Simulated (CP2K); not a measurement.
**A workflow on singlet N2H+**

Aim: the energy (singlet N2H+, RPA@PBE/ccGRB-T), then a single-point energy (doublet N2H, RPA@PBE/ccGRB-T), then a single-point energy (singlet N2H+, RPA@PBE/ccGRB-T), then a single-point energy (doublet N2H, RPA@PBE/ccGRB-T), then a single-point energy (singlet N2H+, RPA@PBE/ccGRB-T), then the energy (doublet N2H, RPA@PBE/ccGRB-T), then the energy (singlet N2H+, RPA@PBE/ccGRB-T) of HN2. The setting varied is the integral approximation. 

Program for the calculation: CP2K 2026.2.

### Step 1. The system as given

N2H+: 3 atoms, total charge +1, spin state singlet. As SMILES of the parent species, `[N]=N`. Geometry: relaxed at PBE0-D4/def2-TZVP. That shape belongs to the parent species and isn't relaxed for this state.

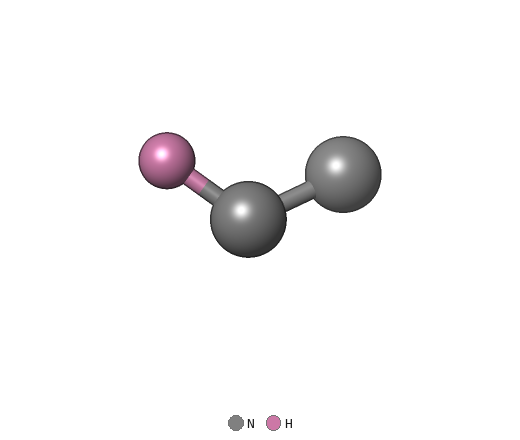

Viewed from a chosen angle; nitrogen grey, hydrogen pink.

### Step 2. The energy at RPA@PBE/ccGRB-T (density fitting, core potential, minimax 1, quadrature points 10) (run 1)

File molecule.xyz:

```xyz
3

N      0.710530    -0.606720     0.326180
N     -0.268660    -0.217710    -0.170100
H     -0.441870     0.824430    -0.156080
```

File gas.inp:

```
&GLOBAL
 PROJECT gas
 RUN_TYPE ENERGY
 PRINT_LEVEL MEDIUM
&END

&FORCE_EVAL
 METHOD QS
 &DFT
  BASIS_SET_FILE_NAME BASIS_ccGRB_UZH
  POTENTIAL_FILE_NAME POTENTIAL_UZH
  AUTO_BASIS RI_AUX SMALL
  SORT_BASIS EXP
  CHARGE 1
  &QS
   METHOD GPW
   EPS_DEFAULT 1.0E-10
  &END
  ! plane-wave cutoff in Ry
  &MGRID
   CUTOFF 400
   REL_CUTOFF 50
   NGRIDS 4
  &END
  ! no periodic images
  &POISSON
   PERIODIC NONE
   POISSON_SOLVER MULTIPOLE
  &END
  &SCF
   SCF_GUESS ATOMIC
   EPS_SCF 1.0E-06
   MAX_SCF 150
   ADDED_MOS 3
   &DIAGONALIZATION
    ALGORITHM STANDARD
   &END
   &MIXING
    METHOD BROYDEN_MIXING
    ALPHA 0.4
    NBUFFER 4
   &END
  &END
  &XC
   &XC_FUNCTIONAL PBE
   &END
   &WF_CORRELATION
    &RI_RPA
     QUADRATURE_POINTS 10
     MINIMAX_QUADRATURE T
     ! exact exchange
     &HF
      FRACTION 1
      &SCREENING
       EPS_SCHWARZ 1.0E-09
      &END
      &MEMORY
       MAX_MEMORY 1750
      &END
     &END
    &END
    MEMORY 1500
    &INTEGRALS
     ERI_METHOD OS
    &END
    &LOW_SCALING
    &END
   &END
  &END
  &PRINT
   &MOMENTS
    PERIODIC F
    REFERENCE COM
    MAX_MOMENT 1
   &END
   &MO ON
    ENERGIES T
    OCCUPATION_NUMBERS T
    NDIGITS 6
    &EACH
     QS_SCF 0
    &END
    ADD_LAST NUMERIC
   &END
   &HIRSHFELD OFF
   &END
  &END
 &END
 ! structure
 &SUBSYS
  &CELL
   ABC 8.2 8.4 7.5
   PERIODIC NONE
  &END
  &TOPOLOGY
   COORD_FILE_NAME molecule.xyz
   COORD_FILE_FORMAT XYZ
   &CENTER_COORDINATES
   &END
  &END
  &KIND N
   BASIS_SET ccGRB-T-q5
   POTENTIAL GTH-PBE-q5
  &END
  &KIND H
   BASIS_SET ccGRB-T-q1
   POTENTIAL GTH-PBE-q1
  &END
 &END
&END
```

Command:

```
$ OMP_NUM_THREADS=2 cp2k.psmp -i gas.inp -o gas.out
```

The log of the run, shortened:

```text
CP2K| version string:                                       CP2K version 2026.2
[...]
 GLOBAL| Method name                                                        CP2K
[...]
 GLOBAL| Run type                                                         ENERGY
[...]
 DFT| Spin restricted Kohn-Sham (RKS) calculation                            RKS
 DFT| Multiplicity                                                             1
[...]
 DFT| Charge                                                                   1
[...]
 FUNCTIONAL| PBE:
 QS| Method:                                                                 GPW
[...]
 QS| Density cutoff [a.u.]:                                                200.0
[...]
 QS| Relative density cutoff [a.u.]:                                        25.0
[...]
                             - Atoms:                                          3
[...]
                             - Spherical basis functions:                     72
[...]
 Number of electrons:                                                         10
[...]
     1 NoMix/Diag. 0.40E+00    0.4     0.67921846       -19.4257959841 -1.94E+01
[...]
    20 Broy./Diag. 0.40E+00    0.4     0.00000050       -20.0610145242 -2.35E-06
  *** SCF run converged in    20 steps ***
[...]
  Overlap energy of the core charge distribution:               0.00000049764281
  Self energy of the core charge distribution:                -51.10132592674127
  Core Hamiltonian energy:                                     14.20639408262802
  Hartree energy:                                              21.73382245470426
  Exchange-correlation energy:                                 -4.89990563246852
  Total energy:                                               -20.06101452423470
[...]
                     Mulliken Population Analysis
 #  Atom  Element  Kind  Atomic population                           Net charge
       1     N        1          4.688417                              0.311583
       2     N        1          4.758829                              0.241171
       3     H        2          0.552754                              0.447246
 # Total charge                             10.000000                  1.000000
[...]
  Dipole moment [Debye]
    X= -0.1160202E+01 Y=  0.2305015E+01 Z= -0.3960791E+00  Total=      2.6107548
[...]
 ENERGY| Total FORCE_EVAL ( QS ) energy [hartree]            -20.198206672687462
[...]
```

Wall time 12 s (2 threads of Arm Neoverse V1, shared host); peak memory 0.92 GiB.

### Step 3. Doublet neutral N2H: the energy at RPA@PBE/ccGRB-T (density fitting, core potential, minimax 1, quadrature points 10) (run 2)

molecule.xyz is that of step 2.

File qs.inp:

```
&GLOBAL
    PROJECT qs
    RUN_TYPE ENERGY
    PRINT_LEVEL MEDIUM
&END GLOBAL

&FORCE_EVAL
    METHOD QS
    &DFT
        BASIS_SET_FILE_NAME BASIS_ccGRB_UZH
        POTENTIAL_FILE_NAME POTENTIAL_UZH
        AUTO_BASIS RI_AUX MEDIUM
        SORT_BASIS EXP
        MULTIPLICITY 2
        SPIN_POLARIZED T
        ! Quickstep
        &QS
            METHOD GPW
            EPS_DEFAULT 1.0E-10
        &END QS
        &MGRID
            CUTOFF 400
            REL_CUTOFF 50
            NGRIDS 4
        &END MGRID
        &POISSON
            PERIODIC NONE
            POISSON_SOLVER MULTIPOLE
        &END POISSON
        ! SCF settings
        &SCF
            SCF_GUESS ATOMIC
            EPS_SCF 1.0E-06
            MAX_SCF 40
            &OT
                MINIMIZER DIIS
                PRECONDITIONER FULL_ALL
            &END OT
            &OUTER_SCF
                EPS_SCF 1.0E-06
                MAX_SCF 8
            &END OUTER_SCF
        &END SCF
        &XC
            &XC_FUNCTIONAL PBE
            &END XC_FUNCTIONAL
            &WF_CORRELATION
                &RI_RPA
                    QUADRATURE_POINTS 10
                    MINIMAX_QUADRATURE T
                    ! exact exchange
                    &HF
                        FRACTION 1
                        &SCREENING
                            EPS_SCHWARZ 1.0E-09
                        &END SCREENING
                        &MEMORY
                            MAX_MEMORY 1750
                        &END MEMORY
                    &END HF
                &END RI_RPA
                MEMORY 1500
                &INTEGRALS
                    ERI_METHOD OS
                &END INTEGRALS
                &LOW_SCALING
                &END LOW_SCALING
            &END WF_CORRELATION
        &END XC
        ! extra output
        &PRINT
            &MOMENTS
                PERIODIC F
                REFERENCE COM
                MAX_MOMENT 1
            &END MOMENTS
            &MO_CUBES
                NLUMO 3
                NHOMO -1
                WRITE_CUBE F
            &END MO_CUBES
            &HIRSHFELD OFF
            &END HIRSHFELD
        &END PRINT
    &END DFT
    ! structure
    &SUBSYS
        &CELL
            ABC 8.2 8.4 7.5
            PERIODIC NONE
        &END CELL
        &TOPOLOGY
            COORD_FILE_NAME molecule.xyz
            COORD_FILE_FORMAT XYZ
            &CENTER_COORDINATES
            &END CENTER_COORDINATES
        &END TOPOLOGY
        &KIND N
            BASIS_SET ccGRB-T-q5
            POTENTIAL GTH-PBE-q5
        &END KIND
        &KIND H
            BASIS_SET ccGRB-T-q1
            POTENTIAL GTH-PBE-q1
        &END KIND
    &END SUBSYS
&END FORCE_EVAL
```

Command:

```
$ OMP_NUM_THREADS=2 cp2k.psmp -i qs.inp > qs.out 2>&1
```

The log of the run, shortened:

```text
CP2K| version string:                                       CP2K version 2026.2
[...]
 GLOBAL| Method name                                                        CP2K
[...]
 GLOBAL| Run type                                                         ENERGY
[...]
 DFT| Spin unrestricted (spin-polarized) Kohn-Sham calculation               UKS
 DFT| Multiplicity                                                             2
[...]
 DFT| Charge                                                                   0
[...]
 FUNCTIONAL| PBE:
 QS| Method:                                                                 GPW
[...]
 QS| Density cutoff [a.u.]:                                                200.0
[...]
 QS| Relative density cutoff [a.u.]:                                        25.0
[...]
                             - Atoms:                                          3
[...]
                             - Spherical basis functions:                     72
[...]
 Number of electrons:                                                          6
[...]
     1 OT DIIS     0.15E+00    0.6     0.10803078       -19.2021203078 -1.92E+01
[...]
    22 OT DIIS     0.15E+00    0.7     0.00000063       -20.4038912779 -2.47E-10
  *** SCF run converged in    22 steps ***
[...]
  Overlap energy of the core charge distribution:               0.00000049764281
  Self energy of the core charge distribution:                -51.10132592674127
  Core Hamiltonian energy:                                     14.93381482531292
  Hartree energy:                                              21.07244339583504
  Exchange-correlation energy:                                 -5.30882406995824
  Total energy:                                               -20.40389127790874
[...]
                     Mulliken Population Analysis
 #  Atom  Element  Kind  Atomic population (alpha,beta) Net charge  Spin moment
       1     N        1         2.922390     2.237106    -0.159496     0.685284
       2     N        1         2.642035     2.468477    -0.110512     0.173558
       3     H        2         0.435575     0.294417     0.270009     0.141158
 # Total charge and spin        6.000000     5.000000    -0.000000     1.000000
[...]
  Dipole moment [Debye]
    X= -0.8040493E+00 Y=  0.1681601E+01 Z= -0.2654660E+00  Total=      1.8827507
[...]
 HOMO - LUMO gap [eV] :    6.682820
[...]
 ENERGY| Total FORCE_EVAL ( QS ) energy [hartree]            -20.533944431122443
[...]
```

Run time: 22 s. Hardware: 2 threads of Arm Neoverse V1, shared host; peak memory 0.84 GiB.

Runs 3 to 4 aren't shown in full; the table further down has their settings and results.

### Step 4. The energy at RPA@PBE/ccGRB-T (density fitting, core potential, minimax 1, quadrature points 10) (run 5)

molecule.xyz is that of step 3.

File gas.inp:

```
&GLOBAL
  PROJECT gas
  RUN_TYPE ENERGY
  PRINT_LEVEL MEDIUM
&END GLOBAL

&FORCE_EVAL
  METHOD Quickstep
  &DFT
    BASIS_SET_FILE_NAME BASIS_ccGRB_UZH
    POTENTIAL_FILE_NAME POTENTIAL_UZH
    AUTO_BASIS RI_AUX LARGE
    SORT_BASIS EXP
    CHARGE 1
    # Quickstep
    &QS
      METHOD GPW
      EPS_DEFAULT 1.0E-10
    &END QS
    &MGRID
      CUTOFF 400
      REL_CUTOFF 50
      NGRIDS 4
    &END MGRID
    &POISSON
      PERIODIC NONE
      POISSON_SOLVER MULTIPOLE
    &END POISSON
    &SCF
      SCF_GUESS ATOMIC
      EPS_SCF 1.0E-06
      MAX_SCF 150
      ADDED_MOS 3
      &DIAGONALIZATION
        ALGORITHM STANDARD
      &END DIAGONALIZATION
      &MIXING
        METHOD BROYDEN_MIXING
        ALPHA 0.4
        NBUFFER 4
      &END MIXING
    &END SCF
    &XC
      &XC_FUNCTIONAL PBE
      &END XC_FUNCTIONAL
      &WF_CORRELATION
        &RI_RPA
          QUADRATURE_POINTS 10
          MINIMAX_QUADRATURE T
          &HF
            FRACTION 1
            &SCREENING
              EPS_SCHWARZ 1.0E-09
            &END SCREENING
            &MEMORY
              MAX_MEMORY 1750
            &END MEMORY
          &END HF
        &END RI_RPA
        MEMORY 1500
        &INTEGRALS
          ERI_METHOD OS
        &END INTEGRALS
        &LOW_SCALING
        &END LOW_SCALING
      &END WF_CORRELATION
    &END XC
    # extra output
    &PRINT
      &MOMENTS
        PERIODIC F
        REFERENCE COM
        MAX_MOMENT 1
      &END MOMENTS
      &MO ON
        ENERGIES T
        OCCUPATION_NUMBERS T
        NDIGITS 6
        &EACH
          QS_SCF 0
        &END EACH
        ADD_LAST NUMERIC
      &END MO
      &HIRSHFELD OFF
      &END HIRSHFELD
    &END PRINT
  &END DFT
  # atoms, cell and kinds
  &SUBSYS
    &CELL
      ABC 8.2 8.4 7.5
      PERIODIC NONE
    &END CELL
    &TOPOLOGY
      COORD_FILE_NAME molecule.xyz
      COORD_FILE_FORMAT XYZ
      &CENTER_COORDINATES
      &END CENTER_COORDINATES
    &END TOPOLOGY
    &KIND N
      BASIS_SET ccGRB-T-q5
      POTENTIAL GTH-PBE-q5
    &END KIND
    &KIND H
      BASIS_SET ccGRB-T-q1
      POTENTIAL GTH-PBE-q1
    &END KIND
  &END SUBSYS
&END FORCE_EVAL
```

Command:

```
$ OMP_NUM_THREADS=2 cp2k.psmp -i gas.inp -o gas.out
```

The log of the run, shortened:

```text
CP2K| version string:                                       CP2K version 2026.2
[...]
 GLOBAL| Method name                                                        CP2K
[...]
 GLOBAL| Run type                                                         ENERGY
[...]
 DFT| Spin restricted Kohn-Sham (RKS) calculation                            RKS
 DFT| Multiplicity                                                             1
[...]
 DFT| Charge                                                                   1
[...]
 FUNCTIONAL| PBE:
 QS| Method:                                                                 GPW
[...]
 QS| Density cutoff [a.u.]:                                                200.0
[...]
 QS| Relative density cutoff [a.u.]:                                        25.0
[...]
                             - Atoms:                                          3
[...]
                             - Spherical basis functions:                     72
[...]
 Number of electrons:                                                         10
[...]
     1 NoMix/Diag. 0.40E+00    0.4     0.67921846       -19.4257959841 -1.94E+01
[...]
    20 Broy./Diag. 0.40E+00    0.4     0.00000050       -20.0610145242 -2.35E-06
  *** SCF run converged in    20 steps ***
[...]
  Overlap energy of the core charge distribution:               0.00000049764281
  Self energy of the core charge distribution:                -51.10132592674127
  Core Hamiltonian energy:                                     14.20639408262800
  Hartree energy:                                              21.73382245470394
  Exchange-correlation energy:                                 -4.89990563246842
  Total energy:                                               -20.06101452423494
[...]
                     Mulliken Population Analysis
 #  Atom  Element  Kind  Atomic population                           Net charge
       1     N        1          4.688417                              0.311583
       2     N        1          4.758829                              0.241171
       3     H        2          0.552754                              0.447246
 # Total charge                             10.000000                  1.000000
[...]
  Dipole moment [Debye]
    X= -0.1160202E+01 Y=  0.2305015E+01 Z= -0.3960791E+00  Total=      2.6107548
[...]
 ENERGY| Total FORCE_EVAL ( QS ) energy [hartree]            -20.198320045660914
[...]
```

Wall time 12 s (2 threads of Arm Neoverse V1, shared host); peak memory 0.93 GiB.

Run 6 isn't shown in full; the table further down has it.

### Step 5. A single-point energy at RPA@PBE/ccGRB-T (density fitting, core potential, minimax 1, quadrature points 10) (run 7)

molecule.xyz is that of step 4.

File gas.inp:

```
&GLOBAL
  PROJECT gas
  RUN_TYPE ENERGY
  PRINT_LEVEL MEDIUM
&END
&FORCE_EVAL
  METHOD QS
  &DFT
    BASIS_SET_FILE_NAME BASIS_ccGRB_UZH
    POTENTIAL_FILE_NAME POTENTIAL_UZH
    AUTO_BASIS RI_AUX HUGE
    SORT_BASIS EXP
    CHARGE 1
    &QS
      METHOD GPW
      EPS_DEFAULT 1.0E-10
    &END
    &MGRID
      CUTOFF 400
      REL_CUTOFF 50
      NGRIDS 4
    &END
    &POISSON
      PERIODIC NONE
      POISSON_SOLVER MULTIPOLE
    &END
    &SCF
      SCF_GUESS ATOMIC
      EPS_SCF 1.0E-06
      MAX_SCF 150
      ADDED_MOS 3
      &DIAGONALIZATION
        ALGORITHM STANDARD
      &END
      &MIXING
        METHOD BROYDEN_MIXING
        ALPHA 0.4
        NBUFFER 4
      &END
    &END
    &XC
      &XC_FUNCTIONAL PBE
      &END
      &WF_CORRELATION
        &RI_RPA
          QUADRATURE_POINTS 10
          MINIMAX_QUADRATURE T
          &HF
            FRACTION 1
            &SCREENING
              EPS_SCHWARZ 1.0E-09
            &END
            &MEMORY
              MAX_MEMORY 1750
            &END
          &END
        &END
        MEMORY 1500
        &INTEGRALS
          ERI_METHOD OS
        &END
        &LOW_SCALING
        &END
      &END
    &END
    &PRINT
      &MOMENTS
        PERIODIC F
        REFERENCE COM
        MAX_MOMENT 1
      &END
      &MO ON
        ENERGIES T
        OCCUPATION_NUMBERS T
        NDIGITS 6
        &EACH
          QS_SCF 0
        &END
        ADD_LAST NUMERIC
      &END
      &HIRSHFELD OFF
      &END
    &END
  &END
  &SUBSYS
    &CELL
      ABC 8.2 8.4 7.5
      PERIODIC NONE
    &END
    &TOPOLOGY
      COORD_FILE_NAME molecule.xyz
      COORD_FILE_FORMAT XYZ
      &CENTER_COORDINATES
      &END
    &END
    &KIND N
      BASIS_SET ccGRB-T-q5
      POTENTIAL GTH-PBE-q5
    &END
    &KIND H
      BASIS_SET ccGRB-T-q1
      POTENTIAL GTH-PBE-q1
    &END
  &END
&END
```

Command:

```
$ OMP_NUM_THREADS=2 cp2k.psmp -i gas.inp > gas.out 2>&1
```

The log of the run, shortened:

```text
CP2K| version string:                                       CP2K version 2026.2
[...]
 GLOBAL| Method name                                                        CP2K
[...]
 GLOBAL| Run type                                                         ENERGY
[...]
 DFT| Spin restricted Kohn-Sham (RKS) calculation                            RKS
 DFT| Multiplicity                                                             1
[...]
 DFT| Charge                                                                   1
[...]
 FUNCTIONAL| PBE:
 QS| Method:                                                                 GPW
[...]
 QS| Density cutoff [a.u.]:                                                200.0
[...]
 QS| Relative density cutoff [a.u.]:                                        25.0
[...]
                             - Atoms:                                          3
[...]
                             - Spherical basis functions:                     72
[...]
 Number of electrons:                                                         10
[...]
     1 NoMix/Diag. 0.40E+00    0.4     0.67921846       -19.4257959841 -1.94E+01
[...]
    20 Broy./Diag. 0.40E+00    0.4     0.00000050       -20.0610145242 -2.35E-06
  *** SCF run converged in    20 steps ***
[...]
  Overlap energy of the core charge distribution:               0.00000049764281
  Self energy of the core charge distribution:                -51.10132592674127
  Core Hamiltonian energy:                                     14.20639408262774
  Hartree energy:                                              21.73382245470480
  Exchange-correlation energy:                                 -4.89990563246848
  Total energy:                                               -20.06101452423438
[...]
                     Mulliken Population Analysis
 #  Atom  Element  Kind  Atomic population                           Net charge
       1     N        1          4.688417                              0.311583
       2     N        1          4.758829                              0.241171
       3     H        2          0.552754                              0.447246
 # Total charge                             10.000000                  1.000000
[...]
  Dipole moment [Debye]
    X= -0.1160202E+01 Y=  0.2305015E+01 Z= -0.3960791E+00  Total=      2.6107548
[...]
 ENERGY| Total FORCE_EVAL ( QS ) energy [hartree]            -20.198353672214036
[...]
```

It took 12 s on 2 threads of Arm Neoverse V1, shared host; peak memory 0.94 GiB.

### Step 6. The series

| run | integral approximation | iteration cap | partner | energy (Eh) | HOMO energy (eV) | LUMO energy (eV) | HOMO–LUMO gap (eV) | wall time |
| --- | --- | --- | --- | --- | --- | --- | --- | --- |
| 1 | SMALL | 150 | cation | -20.198207 | -20.03 | -14.09 | 5.94 | 12 s |
| 2 | MEDIUM | 40 | base | -20.533944 | -4.60 | -2.61 | – | 22 s |
| 3 | MEDIUM | 150 | cation | -20.198207 | -20.03 | -14.09 | 5.94 | 14 s |
| 4 | LARGE | 40 | base | -20.534052 | -4.60 | -2.61 | – | 23 s |
| 5 | LARGE | 150 | cation | -20.198320 | -20.03 | -14.09 | 5.94 | 12 s |
| 6 | HUGE | 40 | base | -20.534088 | -4.60 | -2.61 | – | 22 s |
| 7 | HUGE | 150 | cation | -20.198354 | -20.03 | -14.09 | 5.94 | 12 s |

### Step 7. Outcome

| quantity | value |
| --- | --- |
| run 7, RPA@PBE/ccGRB-T: total energy | -20.19835 Eh |
| run 7, RPA@PBE/ccGRB-T: HOMO energy (PBE Kohn–Sham orbitals) | -20.03 eV |
| run 7, RPA@PBE/ccGRB-T: LUMO energy (PBE Kohn–Sham orbitals) | -14.09 eV |
| run 7, RPA@PBE/ccGRB-T: HOMO–LUMO gap (PBE Kohn–Sham orbitals) | 5.94 eV |
| run 7, RPA@PBE/ccGRB-T: RPA correlation energy | -601.6 mEh |

All runs together took 2 min, the longest 23 s.
